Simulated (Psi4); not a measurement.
**C2H5NO (Acetaldoxime): TPSS/def2-SVP**

What is the energy change on altering one bond length of C2H5NO (Acetaldoxime) at TPSS/def2-SVP? 

Program for the calculation: Psi4 1.11.

## (1) Starting point

C2H5NO has 9 atoms, charge 0, and is taken as a singlet. As SMILES, `C/C=N/O`. The shape is that of a PBE0-D4/def2-TZVP optimisation. This is one conformer, not always the lowest.

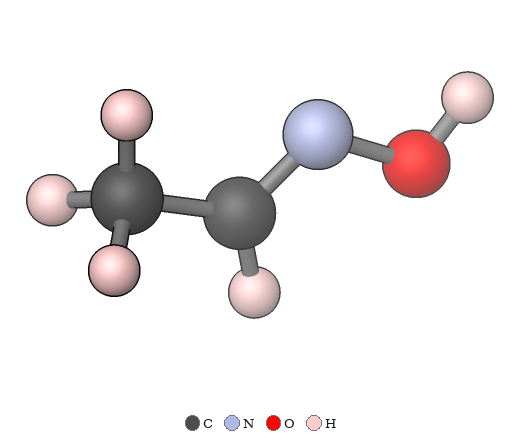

The structure, seen from a chosen angle (carbon dark grey, nitrogen light blue, oxygen red, hydrogen pink).

## (2) A single-point energy at TPSS/def2-SVP

Contents of job.inp:

```
memory 2.2 GB

molecule molecule1 {
  0 1
  C
  C 1 1.483986
  N 2 1.265247 1 120.11571
  O 3 1.385579 2 111.78489 1 179.99702
  H 1 1.094056 2 110.65456 3 -120.77909
  H 1 1.089724 5 109.01471 2 -121.62904
  H 1 1.094045 6 109.01679 5 116.46262
  H 2 1.092368 3 120.06118 4 -0.00047
  H 4 0.960862 3 102.94959 2 179.9984
  units angstrom
  symmetry c1
}

set globals {
  basis def2-SVP
  reference rks
  puream true
  e_convergence 1e-09
  d_convergence 1e-08
  scf_type pk
  dft_radial_points 99
  dft_spherical_points 590
}

result, w = energy('tpss', return_wfn=True)
oeprop(w, 'MAYER_INDICES', 'LOWDIN_CHARGES', 'DIPOLE')
```

The run is started by

```
$ psi4 -i job.inp -o job.out -n 1
```

job.out:

```text
[...]
  Running in c1 symmetry.
[...]
  Nuclear repulsion =  118.021252940373714
[...]
  Multiplicity = 1
[...]
  Nalpha       = 16
  Nbeta        = 16
[...]
    Number of basis functions: 81
[...]
   @RKS iter   1:  -208.69860248756316   -1.60681e-01   9.51280e-03 ADIIS/DIIS
[...]
   @RKS iter  12:  -209.01088027113781   -7.67386e-13   2.39955e-09 DIIS
[...]
    Orbital Energies [Eh]
    ---------------------
    Doubly Occupied:
       1A    -18.921826     2A    -14.146201     3A    -10.022794
       4A    -10.005923     5A     -0.999877     6A     -0.792761
       7A     -0.663260     8A     -0.512404     9A     -0.486719
      10A     -0.404410    11A     -0.392036    12A     -0.363197
      13A     -0.345959    14A     -0.342971    15A     -0.228341
      16A     -0.213039
[...]
  @RKS Final Energy:  -209.01088027113781
   => Energetics <=
    Nuclear Repulsion Energy =            118.0212529403737136
    One-Electron Energy =                -517.0385789455248187
    Two-Electron Energy =                 218.2189891151309098
    DFT Exchange-Correlation Energy =     -28.2125433811176016
    Empirical Dispersion Energy =           0.0000000000000000
    VV10 Nonlocal Energy =                  0.0000000000000000
    Total Energy =                       -209.0108802711378075
[...]
 Multipole Moments:
 ------------------------------------------------------------------------------------
     Multipole            Electronic (a.u.)      Nuclear  (a.u.)        Total (a.u.)
 ------------------------------------------------------------------------------------
 L = 1.  Multiply by 2.5417464519 to convert [e a0] to [Debye]
 Dipole X            :         -0.0000158            0.0000258            0.0000100
 Dipole Y            :         -1.6001218            1.6533955            0.0532737
 Dipole Z            :          4.0243673           -4.1525853           -0.1282180
 Magnitude           :                                                    0.1388451
[...]
```

It took 31 s on 1 thread of Intel Xeon 6975P-C (Granite Rapids), shared host; peak memory 1.5 GiB.

## (3) The distorted shape: energy and gradient at TPSS/def2-SVP

Contents of input.json:

```json
{
  "schema_name": "qcschema_input",
  "schema_version": 1,
  "molecule": {
    "schema_name": "qcschema_molecule",
    "schema_version": 2,
    "symbols": ["C", "C", "N", "O", "H", "H", "H", "H", "H"],
    "geometry": [-2.47949642, 0.52535709, 0.69397735, -0.89146507, -1.00046447, -1.04218963, 1.49112052, -0.81738781, -0.96153612, 2.64578098, -2.38039918, -2.71641138, -3.6519203, -0.70003581, 1.87645458, -0.70613396, 2.28227893, 2.51331685, -3.76432121, 1.74339896, -0.37369901, -1.78496538, -2.28283262, -2.39067929, 4.41233476, -2.05515842, -2.45086707],
    "molecular_charge": 0,
    "molecular_multiplicity": 1,
    "fix_symmetry": "c1"
  },
  "driver": "gradient",
  "model": {
    "method": "tpss",
    "basis": "def2-SVP"
  },
  "keywords": {
    "puream": true,
    "e_convergence": 1e-09,
    "d_convergence": 1e-08,
    "scf_type": "pk",
    "dft_radial_points": 99,
    "dft_spherical_points": 590,
    "scf_properties": ["LOWDIN_CHARGES", "DIPOLE", "QUADRUPOLE"]
  }
}
```

The run is started by

```
$ psi4 --qcschema input.json -n 1 --memory 2200MB
```

stdout:

```text
[...]
  Running in c1 symmetry.
[...]
  Nuclear repulsion =  116.460086707361356
[...]
  Multiplicity = 1
[...]
  Nalpha       = 16
  Nbeta        = 16
[...]
    Number of basis functions: 81
[...]
   @RKS iter   1:  -208.57749946849944   -1.74954e-01   9.84331e-03 ADIIS/DIIS
[...]
   @RKS iter  12:  -208.93932211999063   -1.46656e-11   9.18877e-09 DIIS
[...]
    Orbital Energies [Eh]
    ---------------------
    Doubly Occupied:
       1A    -18.924540     2A    -14.149939     3A    -10.042664
       4A    -10.028973     5A     -1.002965     6A     -0.795130
       7A     -0.656384     8A     -0.509788     9A     -0.487326
      10A     -0.402256    11A     -0.397355    12A     -0.365601
      13A     -0.349790    14A     -0.289048    15A     -0.231300
      16A     -0.216436
[...]
  @RKS Final Energy:  -208.93932211999063
   => Energetics <=
    Nuclear Repulsion Energy =            116.4600867073613557
    One-Electron Energy =                -513.8489902846756650
    Two-Electron Energy =                 216.5275804637227566
    DFT Exchange-Correlation Energy =     -28.0779990063990965
    Empirical Dispersion Energy =           0.0000000000000000
    VV10 Nonlocal Energy =                  0.0000000000000000
    Total Energy =                       -208.9393221199906350
[...]
 Multipole Moments:
 ------------------------------------------------------------------------------------
     Multipole            Electronic (a.u.)      Nuclear  (a.u.)        Total (a.u.)
 ------------------------------------------------------------------------------------
 L = 1.  Multiply by 2.5417464519 to convert [e a0] to [Debye]
 Dipole X            :          3.2914728           -3.4449278           -0.1534550
 Dipole Y            :         -1.9367962            1.8569400           -0.0798561
 Dipole Z            :         -2.2668874            2.1878359           -0.0790515
 Magnitude           :                                                    0.1901961
 L = 2.  Multiply by 1.3450342976 to convert [e a0^2] to [Debye ang]
 Quadrupole XX       :       -176.4818524          163.1702654          -13.3115871
 Quadrupole XY       :         66.4615288          -66.9280028           -0.4664740
[...]
  -Total Gradient:
     Atom            X                  Y                   Z
    ------   -----------------  -----------------  -----------------
       1       -0.040511432266    -0.038697784663    -0.040006023438
       2        0.010640294807    -0.008433723572    -0.009686777636
       3       -0.024013160321    -0.004945767996    -0.004179044553
       4        0.006495178223     0.008800498055     0.009235760931
       5        0.000762121186     0.000686710812    -0.010931023235
       6        0.051206382678     0.051005750795     0.052831330848
       7        0.001297953781    -0.010902939956    -0.000257872927
       8        0.006219728055     0.005061993640     0.005189459288
       9       -0.012106961911    -0.002575093979    -0.002195706019
[...]
```

Wall time 35 s (1 thread of Intel Xeon 6975P-C (Granite Rapids), shared host); peak memory 1.5 GiB.

## (4) What came out

At TPSS/def2-SVP:

| quantity | value |
| --- | --- |
| first shape: total energy | -209.01088 Eh |
| first shape: dipole moment | 0.35 D |
| first shape: HOMO energy | -5.80 eV |
| first shape: LUMO energy | -0.50 eV |
| first shape: HOMO–LUMO gap | 5.30 eV |
| distorted shape: total energy | -208.93932 Eh |
| distorted shape: dipole moment | 0.48 D |
| distorted shape: HOMO energy | -5.89 eV |
| distorted shape: LUMO energy | -0.81 eV |
| distorted shape: HOMO–LUMO gap | 5.08 eV |
| distorted shape: largest force on an atom | 4.604 eV/Å |
| energy change with the C1–H6 bond stretched from 1.090 to 1.635 Å | 1.947 eV |

**Reading.** With the C1–H6 bond stretched from 1.090 to 1.635 Å the energy rises by 1.95 eV (45 kcal/mol). The first shape isn't relaxed at this level, so the change isn't measured from a minimum.
